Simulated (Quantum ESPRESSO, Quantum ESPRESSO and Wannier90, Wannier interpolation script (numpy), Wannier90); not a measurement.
# 1T TiBr2 monolayer: anomalous Hall and Nernst conductivities from Wannier functions

Wanted: a Wannier model of 1T TiBr2 monolayer with spin–orbit coupling, checked against the run, and its Hall response.

Calculated with Quantum ESPRESSO and Wannier90; PBE, plane waves, spinors with spin–orbit coupling; Wannier interpolation.

## (1) The structure

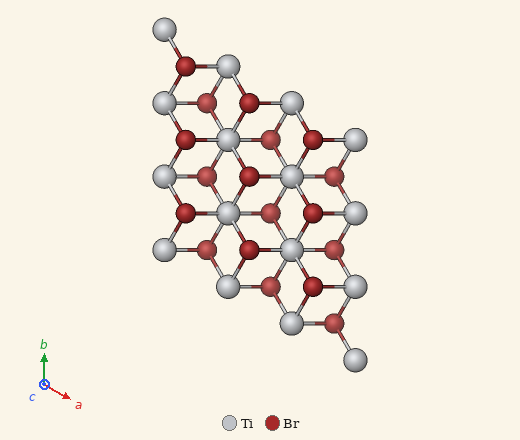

Start, viewed from above; titanium light grey, bromine red. 3×3×1 cells are drawn. Some periodic images of atoms are drawn too.

The cell holds 3 atoms: 1 Ti and 2 Br. Cell: a = 3.842 Å, b = 3.842 Å, c = 16.230 Å, α = 90.0°, β = 90.0°, γ = 120.0°. own sheet built from covalent radii, 13 A of vacuum; start for a relaxation. Vacuum lies along c.

 

## (2) Coarse relaxation

The built sheet is only a guess, so atoms and in-plane cell are relaxed first, cheaply: no spin–orbit coupling and a coarse mesh. The height of the cell is held.

The input, relax.in:

```
&control
  calculation = 'vc-relax', prefix = 'w', outdir = './tmp', pseudo_dir = './pseudo', forc_conv_thr = 2e-03, etot_conv_thr = 1e-5, nstep = 45
/
&system
  ibrav = 0, nat = 3, ntyp = 2
  ecutwfc = 76
  occupations = 'smearing', smearing = 'fd', degauss = 0.003675
  nspin = 2
  starting_magnetization(1) = 0.125
/
&electrons
  conv_thr = 1e-09, mixing_beta = 0.4, electron_maxstep = 100
/
&ions
/
&cell
  cell_dofree = '2Dxy', press_conv_thr = 2.0
/
CELL_PARAMETERS angstrom
 3.8416000000 0.0000000000 0.0000000000
 -1.9208000000 3.3269230000 0.0000000000
 0.0000000000 0.0000000000 16.2300000000
ATOMIC_SPECIES
 Ti 1.0 Ti.upf
 Br 1.0 Br.upf
ATOMIC_POSITIONS crystal
 Ti 0.0000000000 0.0000000000 0.5000000000
 Br 0.3333333300 0.6666666700 0.5995455000
 Br 0.6666666700 0.3333333300 0.4004545000
K_POINTS automatic
 5 5 1 0 0 0
```

On the command line:

```sh
> OMP_NUM_THREADS=1 mpirun -n 4 pw.x -nk 4 -in relax.in > relax.out
```

What it wrote:

```text
[excerpt: banner, timings and solver notes left out]
Program PWSCF v.7.5 starts
     bravais-lattice index     =            0
     lattice parameter (alat)  =       7.2596  a.u.
     unit-cell volume          =    1399.8130 (a.u.)^3
     number of atoms/cell      =            3
     number of atomic types    =            2
     number of electrons       =        26.00
     number of Kohn-Sham states=           17
[...]
Called by *egterg:
     Called by h_psi:
                                        0.00s GPU  (    2130 calls)
     General routines
     Parallel routines
=------------------------------------------------------------------------------=
   JOB DONE.
=------------------------------------------------------------------------------=
=------------------------------------------------------------------------------=
   JOB DONE.
=------------------------------------------------------------------------------=
[key lines of the parts left out:]
!    total energy              =    -181.88333323 Ry
total magnetization       =     2.00 Bohr mag/cell
the Fermi energy is     0.7491 ev
convergence has been achieved in  16 iterations
```

Wall time 5.6 min (4 MPI ranks of Arm Neoverse V1, shared host); 22 min of CPU time.

Over 14 geometries the lattice constant goes from 3.842 to 3.735 Å and the thickness between the outer atoms from 3.23 to 3.20 Å; the total force ends at 1.0e-4 eV/Å.

## (3) Relaxation

A finer mesh and a tighter force limit finish the relaxation; a new start also renews the basis for the changed cell.

The input, relax.in:

```
&control
  calculation = 'vc-relax', prefix = 'w', outdir = './tmp', pseudo_dir = './pseudo', forc_conv_thr = 4e-04, etot_conv_thr = 1e-5, nstep = 45
/
&system
  ibrav = 0, nat = 3, ntyp = 2
  ecutwfc = 76
  occupations = 'smearing', smearing = 'fd', degauss = 0.003675
  nspin = 2
  starting_magnetization(1) = 0.125
/
&electrons
  conv_thr = 1e-09, mixing_beta = 0.4, electron_maxstep = 100
/
&ions
/
&cell
  cell_dofree = '2Dxy', press_conv_thr = 0.5
/
CELL_PARAMETERS angstrom
 3.7354873721 0.0000000000 0.0000000000
 -1.8677436861 3.2350269598 0.0000000000
 0.0000000000 0.0000000000 16.2300000000
ATOMIC_SPECIES
 Ti 1.0 Ti.upf
 Br 1.0 Br.upf
ATOMIC_POSITIONS crystal
 Ti 0.0000000000 -0.0000000000 0.5000000000
 Br 0.3333333333 0.6666666667 0.5985039668
 Br 0.6666666667 0.3333333333 0.4014960332
K_POINTS automatic
 7 7 1 0 0 0
```

What it wrote:

```text
[excerpt: banner, timings and solver notes left out]
[banner, memory and clock lines left out]
     bravais-lattice index     =            0
     lattice parameter (alat)  =       7.0590  a.u.
     unit-cell volume          =    1323.5498 (a.u.)^3
     number of atoms/cell      =            3
     number of atomic types    =            2
     number of electrons       =        26.00
[...]
-0.00000035  -0.00000000   0.00000000           -0.05       -0.00        0.00
  -0.00000000  -0.00000035   0.00000000           -0.00       -0.05        0.00
  -0.00000000  -0.00000000  -0.00000307           -0.00       -0.00       -0.45
     XML data file, charge density, pseudopotentials, collected wavefunctions
                                        0.00s GPU  (     687 calls)
                                        0.00s GPU  (     687 calls)
[key lines of the parts left out:]
!    total energy              =    -181.88330163 Ry
total magnetization       =     2.00 Bohr mag/cell
the Fermi energy is     0.7177 ev
convergence has been achieved in  14 iterations
```

The job ended after 90 s (4 MPI ranks; 6 min of CPU time).

Over 3 geometries the lattice constant goes from 3.735 to 3.735 Å and the thickness between the outer atoms from 3.20 to 3.20 Å; the total force ends at 0.014 eV/Å.

## (4) Self-consistent run

Anomalous and spin Hall currents need spin–orbit coupling here, so the states are spinors from the start. The run fixes the density and the energy scale for the windows of the Wannier step. With the coupling on, the direction of the moments lowers the symmetry and decides which components may be finite.

Starting order: parallel moments, majority spin along (0.00, 0.00, 1.00).

The input, scf.in:

```
&control
  calculation = 'scf', prefix = 'w', outdir = './tmp', pseudo_dir = './pseudo'
/
&system
  ibrav = 0, nat = 3, ntyp = 2
  ecutwfc = 71
  occupations = 'smearing', smearing = 'fd', degauss = 0.003675
  nbnd = 39
  noncolin = .true., lspinorb = .true.
  starting_magnetization(1) = 0.125, angle1(1) = 0.0000, angle2(1) = 0.0000
/
&electrons
  conv_thr = 1e-09, mixing_beta = 0.4, mixing_mode = 'plain', electron_maxstep = 100
/
CELL_PARAMETERS angstrom
 3.73533332 0.00000000 0.00000000
 -1.86766666 3.23489355 0.00000000
 0.00000000 0.00000000 16.23000000
ATOMIC_SPECIES
 Ti 1.0 Ti.upf
 Br 1.0 Br.upf
ATOMIC_POSITIONS crystal
 Ti 0.00000000 0.00000000 0.50000000
 Br 0.33333333 0.66666667 0.59846742
 Br 0.66666667 0.33333333 0.40153258
K_POINTS automatic
 7 7 1 0 0 0
```

On the command line:

```sh
> OMP_NUM_THREADS=1 mpirun -n 4 pw.x -nk 4 -in scf.in > scf.out
```

What it wrote:

```text
[excerpt: banner, timings and solver notes left out]
[banner, memory and clock lines left out]
     bravais-lattice index     =            0
     lattice parameter (alat)  =       7.0588  a.u.
     unit-cell volume          =    1323.4407 (a.u.)^3
     number of atoms/cell      =            3
     number of atomic types    =            2
     number of electrons       =        26.00
     number of Kohn-Sham states=           39
     kinetic-energy cutoff     =      71.0000  Ry
     charge density cutoff     =     284.0000  Ry
     scf convergence threshold =      1.0E-09
     mixing beta               =       0.4000
     number of iterations used =            8  plain     mixing
     Exchange-correlation= PBE
                           (   1   4   3   4   0   0   0)
     Noncollinear calculation with spin-orbit
     celldm(1)=   7.058757  celldm(2)=   0.000000  celldm(3)=   0.000000
     celldm(4)=   0.000000  celldm(5)=   0.000000  celldm(6)=   0.000000
     crystal axes: (cart. coord. in units of alat)
               a(1) = (   1.000000   0.000000   0.000000 )
               a(2) = (  -0.500000   0.866025   0.000000 )
               a(3) = (   0.000000   0.000000   4.344994 )
     reciprocal axes: (cart. coord. in units 2 pi/alat)
               b(1) = (  1.000000  0.577350 -0.000000 )
               b(2) = (  0.000000  1.154701  0.000000 )
               b(3) = (  0.000000 -0.000000  0.230150 )
     PseudoPot. # 1 for Ti read from file:
     ./pseudo/Ti.upf
     Pseudo is Norm-conserving + core correction, Zval = 12.0
     Generated using ONCVPSP code by D. R. Hamann
     PseudoPot. # 2 for Br read from file:
     ./pseudo/Br.upf
     Pseudo is Norm-conserving + core correction, Zval =  7.0
     Generated using ONCVPSP code by D. R. Hamann
     atomic species   valence    mass     pseudopotential
     Ti               12.00     1.00000     Ti( 1.00)
     Br                7.00     1.00000     Br( 1.00)
     12 Sym. Ops., with inversion, found
   Cartesian axes
     site n.     atom                  positions (alat units)
         1        Ti     tau(   1) = (   0.0000000   0.0000000   2.1724969  )
         2        Br     tau(   2) = (  -0.0000000   0.5773503   2.6003372  )
         3        Br     tau(   3) = (   0.5000000   0.2886751   1.7446566  )
     number of k points=     8  Fermi-Dirac smearing, width (Ry)=  0.0037
                       cart. coord. in units 2pi/alat
        k(    1) = (   0.0000000   0.0000000   0.0000000), wk =   0.0204082
[... cut ...]
    -0.3071   0.6219   0.7432   1.3286   1.9228   2.0712   2.4443   2.5341
     2.6227   2.8291   4.3373   4.6871   4.8375   5.1277   5.2430
          k = 0.0000 0.4949 0.0000 ( 13340 PWs)   bands (ev):
   -57.4030 -55.8091 -34.0078 -33.7951 -33.5244 -32.2701 -32.1004 -31.8989
   -15.8922 -15.8767 -15.8207 -15.8093  -6.0255  -5.7729  -5.4367  -5.2888
    -4.3779  -4.2589  -3.9689  -3.9320  -3.7990  -3.7068  -3.4851  -3.4209
    -0.5120   0.8479   0.9930   1.0536   2.1677   2.4387   2.6753   2.8532
     3.1269   3.2178   4.1960   4.3548   4.6353   4.8718   6.1084
          k = 0.1429 0.2474 0.0000 ( 13419 PWs)   bands (ev):
   -57.4046 -55.8108 -33.9943 -33.7992 -33.5105 -32.2551 -32.1058 -31.8839
   -16.1982 -16.1653 -15.9236 -15.9120  -5.4645  -5.2171  -4.8454  -4.7184
    -4.3099  -4.2050  -3.8596  -3.7298  -3.5060  -3.4643  -3.2196  -3.1550
     0.1192   0.1590   0.7580   1.8402   1.8505   1.8616   1.9110   2.5414
     2.5966   2.6213   4.2168   4.5020   4.9096   5.0421   5.1889
          k = 0.1429 0.4124 0.0000 ( 13329 PWs)   bands (ev):
   -57.4033 -55.8094 -34.0054 -33.7957 -33.5224 -32.2672 -32.1013 -31.8969
   -15.9528 -15.9317 -15.8317 -15.8227  -5.6639  -5.4232  -5.2806  -5.1262
    -4.5084  -4.3956  -4.0801  -3.9869  -3.8883  -3.8353  -3.5972  -3.5621
    -0.0833   0.5363   0.9710   1.5380   1.9037   2.2848   2.3265   2.5819
     3.0182   3.0752   4.9398   4.9866   5.3133   5.5329   5.7089
          k = 0.1429 0.5774 0.0000 ( 13354 PWs)   bands (ev):
   -57.4027 -55.8087 -34.0103 -33.7942 -33.5277 -32.2726 -32.0993 -31.9026
   -15.8214 -15.8123 -15.8048 -15.7909  -5.9717  -5.7268  -5.4116  -5.2585
    -4.3434  -4.2593  -4.1281  -4.1073  -3.9898  -3.9533  -3.8412  -3.8124
    -0.1770   0.8249   0.9369   1.4072   2.0380   2.4893   2.5783   2.8215
     3.0110   3.2694   4.6605   4.7581   5.1773   5.2453   6.6457
          k = 0.2857 0.4949 0.0000 ( 13366 PWs)   bands (ev):
   -57.4025 -55.8086 -34.0112 -33.7938 -33.5294 -32.2733 -32.0989 -31.9046
   -15.8072 -15.7943 -15.7815 -15.7730  -5.6212  -5.4015  -5.3019  -5.1320
    -4.8637  -4.6883  -4.3835  -4.2741  -4.1470  -4.0489  -3.9412  -3.8576
     0.3991   0.4737   0.8628   2.0029   2.1462   2.2040   2.3735   2.6286
     2.9091   3.1215   5.2376   5.7759   5.7876   5.8652   6.2020
     the Fermi energy is     0.7226 ev
!    total energy              =    -181.87648356 Ry
     estimated scf accuracy    <          1.9E-10 Ry
     smearing contrib. (-TS)   =      -0.00134794 Ry
     internal energy E=F+TS    =    -181.87513562 Ry
     The total energy is F=E-TS. E is the sum of the following terms:
     one-electron contribution =    -590.84390812 Ry
     hartree contribution      =     296.92386915 Ry
     xc contribution           =     -38.34936714 Ry
     ewald contribution        =     150.39427049 Ry
     total magnetization       =     0.00     0.00     2.00 Bohr mag/cell
     absolute magnetization    =     2.07 Bohr mag/cell
     convergence has been achieved in  13 iterations
     XML data file, charge density, pseudopotentials, collected wavefunctions
                                        0.00s GPU  (     142 calls)
                                        0.00s GPU  (     142 calls)
```

Run time: 68 s. Hardware: 4 MPI ranks; 4.5 min of CPU time.

Numbers from this step:

- Fermi energy: 0.7226 eV
- magnetization: 0, 0, 2 μB
- absolute magnetization: 2.07 μB

Spin moment in the sphere by atom:

| atom | x (μB) | y (μB) | z (μB) | size |
| --- | --- | --- | --- | --- |
| Ti1 | 0.00 | 0.00 | 1.53 | 1.53 |
| Br2 | 0.00 | 0.00 | 0.00 | 0.00 |
| Br3 | 0.00 | 0.00 | 0.00 | 0.00 |

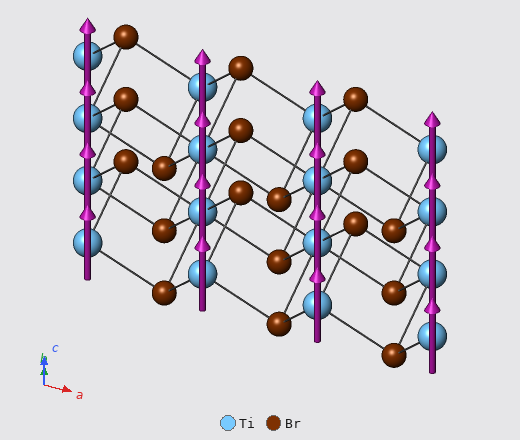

Spin moment in the sphere as arrows, the longest 1.53 μB. 3×3×1 cells are drawn. Some periodic images of atoms are drawn too.

The run ends ferromagnetic, in the typed pattern.

## (5) States along a path

A path that lies mostly off the mesh serves as the test of the interpolation.

The input, bands.in:

```
&control
  calculation = 'bands', prefix = 'w', outdir = './tmp', pseudo_dir = './pseudo', verbosity = 'low'
/
&system
  ibrav = 0, nat = 3, ntyp = 2
  ecutwfc = 71
  occupations = 'smearing', smearing = 'fd', degauss = 0.003675
  nbnd = 39
  noncolin = .true., lspinorb = .true.
  starting_magnetization(1) = 0.125, angle1(1) = 0.0000, angle2(1) = 0.0000
/
&electrons
  conv_thr = 1e-09, mixing_beta = 0.4, mixing_mode = 'plain', electron_maxstep = 100, diago_full_acc = .true.
/
CELL_PARAMETERS angstrom
 3.73533332 0.00000000 0.00000000
 -1.86766666 3.23489355 0.00000000
 0.00000000 0.00000000 16.23000000
ATOMIC_SPECIES
 Ti 1.0 Ti.upf
 Br 1.0 Br.upf
ATOMIC_POSITIONS crystal
 Ti 0.00000000 0.00000000 0.50000000
 Br 0.33333333 0.66666667 0.59846742
 Br 0.66666667 0.33333333 0.40153258
K_POINTS crystal_b
4
 0.00000000 0.00000000 0.00000000 10
 0.50000000 -0.00000000 0.00000000 10
 0.33333333 0.33333333 0.00000000 10
 0.00000000 0.00000000 0.00000000 10
```

On the command line:

```sh
> OMP_NUM_THREADS=1 mpirun -n 4 pw.x -nk 4 -in bands.in > bands.out
```

What it wrote:

```text
[excerpt: banner, timings and solver notes left out]
[banner, memory and clock lines left out]
     bravais-lattice index     =            0
     lattice parameter (alat)  =       7.0588  a.u.
     unit-cell volume          =    1323.4407 (a.u.)^3
     number of atoms/cell      =            3
     number of atomic types    =            2
     number of electrons       =        26.00
     number of Kohn-Sham states=           39
     kinetic-energy cutoff     =      71.0000  Ry
     charge density cutoff     =     284.0000  Ry
     Exchange-correlation= PBE
[...]
2.5924   2.6969   2.7643   3.1096   3.9718   4.1551   4.3812
          k = 0.0000 0.0000 0.0000 ( 13415 PWs)   bands (ev):
   -57.4064 -55.8126 -33.9801 -33.8038 -33.4950 -32.2395 -32.1117 -31.8669
   -16.4852 -16.4413 -16.0417 -16.0255  -5.8506  -5.5769  -3.8637  -3.7052
    -3.6855  -3.6687  -3.6031  -3.4170  -2.7762  -2.7627  -2.4670  -2.4490
     0.0604   0.0612   0.2032   1.8302   1.9097   1.9132   1.9589   2.0569
     2.6082   2.6724   2.7333   2.9857   3.8042   4.0297   4.3259
     XML data file, pseudopotentials, collected wavefunctions
                                        0.00s GPU  (     564 calls)
                                        0.00s GPU  (     564 calls)
```

It took 2.8 min on 4 MPI ranks; 11 min of CPU time.

## (6) States on the Wannier mesh

This interface needs every point of a uniform mesh, without symmetry, and many empty states for the outer window.

The input, nscf.in:

```
&control
  calculation = 'nscf', prefix = 'w', outdir = './tmp', pseudo_dir = './pseudo', verbosity = 'low'
/
&system
  ibrav = 0, nat = 3, ntyp = 2
  ecutwfc = 71
  occupations = 'smearing', smearing = 'fd', degauss = 0.003675
  nbnd = 102
  noncolin = .true., lspinorb = .true.
  starting_magnetization(1) = 0.125, angle1(1) = 0.0000, angle2(1) = 0.0000
  nosym = .true., noinv = .true.
/
&electrons
  conv_thr = 1e-09, mixing_beta = 0.4, mixing_mode = 'plain', electron_maxstep = 100, diago_full_acc = .true.
/
CELL_PARAMETERS angstrom
 3.73533332 0.00000000 0.00000000
 -1.86766666 3.23489355 0.00000000
 0.00000000 0.00000000 16.23000000
ATOMIC_SPECIES
 Ti 1.0 Ti.upf
 Br 1.0 Br.upf
ATOMIC_POSITIONS crystal
 Ti 0.00000000 0.00000000 0.50000000
 Br 0.33333333 0.66666667 0.59846742
 Br 0.66666667 0.33333333 0.40153258
K_POINTS crystal
16
 0.0000000000 0.0000000000 0.0000000000 0.06250000
 0.0000000000 0.2500000000 0.0000000000 0.06250000
 0.0000000000 0.5000000000 0.0000000000 0.06250000
 ... (the rest of the uniform mesh)
```

On the command line:

```sh
> OMP_NUM_THREADS=1 mpirun -n 4 pw.x -nk 4 -in nscf.in > nscf.out
```

What it wrote:

```text
[excerpt: banner, timings and solver notes left out]
[banner, memory and clock lines left out]
     bravais-lattice index     =            0
     lattice parameter (alat)  =       7.0588  a.u.
     unit-cell volume          =    1323.4407 (a.u.)^3
     number of atoms/cell      =            3
     number of atomic types    =            2
     number of electrons       =        26.00
     number of Kohn-Sham states=          102
     kinetic-energy cutoff     =      71.0000  Ry
     charge density cutoff     =     284.0000  Ry
[...]
11.3821  11.4731  11.4810  11.5917  11.8895  12.0094  12.1787  12.3878
    13.5886  13.6985  13.9106  14.1538  14.2633  14.3639  14.8303  14.9696
    14.9823  15.0151  15.1376  15.2526  15.7012  15.8816  16.1160  16.2652
    16.2844  16.4126  16.8849  17.1077  17.2582  17.5255  17.5667  17.8984
    17.9516  18.1351  18.1618  18.4218  19.2352  19.3291
     the Fermi energy is     0.6498 ev
     (compare with:     0.7226 eV, computed in scf)
     XML data file, pseudopotentials, collected wavefunctions
                                        0.00s GPU  (     313 calls)
                                        0.00s GPU  (     313 calls)
```

Wall time 5.3 min (4 MPI ranks); 21 min of CPU time.

## (7) The interface to Wannier90

Overlaps between neighbouring points give spreads and the position operator; the spin matrices serve the spin current.

The input, pw2wan.in:

```
&inputpp
  outdir = './tmp', prefix = 'w', seedname = 'w'
  write_mmn = .true., write_amn = .true., write_spn = .true., spn_formatted = .true.
/
```

On the command line:

```sh
> OMP_NUM_THREADS=1 mpirun -n 4 pw2wannier90.x -in pw2wan.in > pw2wannier90.out
```

What it wrote:

```text
[excerpt: banner, timings and solver notes left out]
[banner, memory and clock lines left out]
     Reading nscf_save data
     ./tmp/w.save/
     IMPORTANT: XC functional enforced from input :
     Exchange-correlation= PBE
                           (   1   4   3   4   0   0   0)
     Any further DFT definition will be discarded
     Please, verify this is what you really want
     Reading collected, re-writing distributed wavefunctions
      Spin CASE ( non-collinear )
  Wannier mode is: standalone
  -----------------
  *** Reading nnkp
  -----------------
[...]
0.000000    0.000000    2.172497  2  1  1    1.000000
[... cut ...]
  *** Compute  A projections
  Number of local k points =       16
  AMN calculated
  ---------------
  *** Compute  M
  ---------------
  Number of local k points =       16
  MMN calculated
  ------------------
  *** Compute  Spin
  ------------------
  Number of local k points =       16
  SPIN calculated
  *** Orbital terms are not computed
  *** SHC terms are not computed
  ----------------
  *** Write bands
  ----------------
  *** Plot info is not printed
  *** Parity info is not printed
  ------------
  *** Stop pp
  ------------
     Internal routines:
     Internal routines:
```

The job ended after 40 s (4 MPI ranks).

(Continued in part 2 of 3.)

[Logs and program files are shortened in this print: banners, set-up blocks, solver, clock and traceback lines can be left out without a mark of their own.]

[Logs are printed without paths, hosts, clocks, repeated set-up lines and the standing remarks that a program may print on its own settings, such as how far it seeks lower states.]

[Hosts, paths, dates, database ids (printed as entryN), source tags and the programs' standing remarks are cut or masked in the printed files.]

[Where a cell is said to come from a database of computed structures, the database is the Materials Project.]

[Lattice constants of own cells that a recipe calls measured were typed without a cited source.]
